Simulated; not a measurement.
```yaml
crystal:
  periodic: [false, false, false]
  atoms:
    - {symbol: C, position_ang: [0.126957, 0.221442, -1.643780]}
    - {symbol: O, position_ang: [0.021469, 0.936854, -0.687268]}
    - {symbol: H, position_ang: [0.194957, 0.632824, -2.667539]}
    - {symbol: H, position_ang: [0.161380, -0.880515, -1.550653]}
    - {symbol: C, position_ang: [-0.245150, -0.427551, 3.174809]}
    - {symbol: N, position_ang: [-0.305006, -1.007320, 4.162057]}
    - {symbol: H, position_ang: [-0.187652, 0.103622, 2.237721]}
basis:
  gaussian: {orbitals: "def2-TZVPPD.json"}
hamiltonian: {xc: pbe0, dispersion: d4}
```

Geometry: a pair of rigid molecules at a changed separation.

Describe the molecule in this file.

The species is C2H3NO. Its SMILES string is `C#N.C=O`. Judged by distances it falls into 2 fragments: CH2O, CHN. It has no ring. Among its groups: aldehyde, nitrile. All atoms lie on one plane. Coordination: 1 C trigonal planar; 1 C linear.

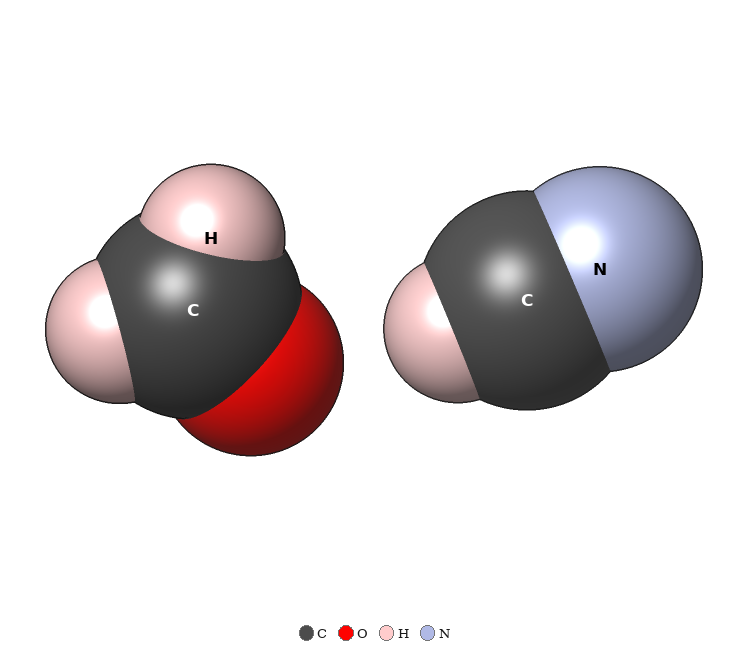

Figure made from data computed with an electronic-structure code.

The PBE0-D4/def2-TZVPPD run behind this (7 atoms in its input) needed 2.1 s of wall time on 2 threads (processor not recorded). The program was a development build.
